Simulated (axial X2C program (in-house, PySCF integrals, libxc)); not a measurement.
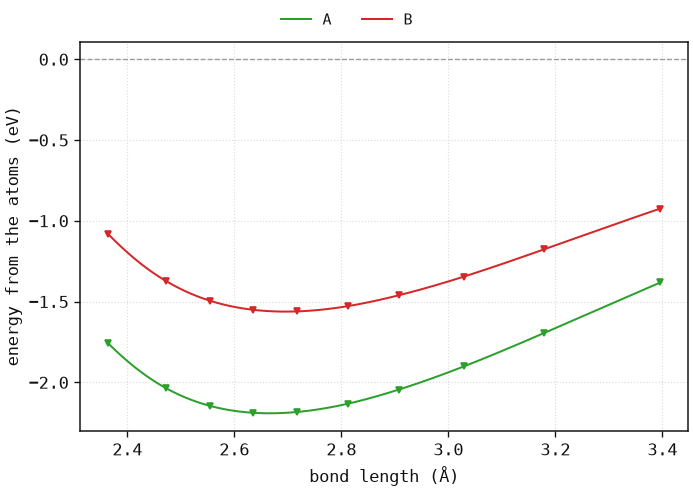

Energy from the atoms of AtMg without and with spin-orbit coupling, each for the lowest determinant of its search; each curve counts from its own atoms. Two-component run: Diatomic molecule, all-electron two-component X2C with atomic mean field, collinear spin, one determinant with the occupation by ω held, energies from the lowest atomic determinants, closed shells restricted. Computed with an in-house axial X2C program; basis dyall-v3z; with the Gaunt term; method r2SCAN0; Ω = 1/2. The other run uses one-electron spin-free X2C with complex orbitals, without the two-electron relativistic terms, so the difference isn't spin-orbit coupling alone; electrons beyond closed shells σ↑. Splines pass through the computed points, which are marked.

The curves are spin-free and two-component. Which is which?

A: spin-free (−1.76 eV at 2.36 Å); B: two-component (−1.08 eV at 2.36 Å).

Limits of at least one run: functional without a current term on a determinant with orbital currents, of the molecule or an atom.

Run times: of two timed runs behind this (inputs of 2 atoms), the shorter needed 17 s of wall time and the longer 23 s, on one thread (processor not recorded).
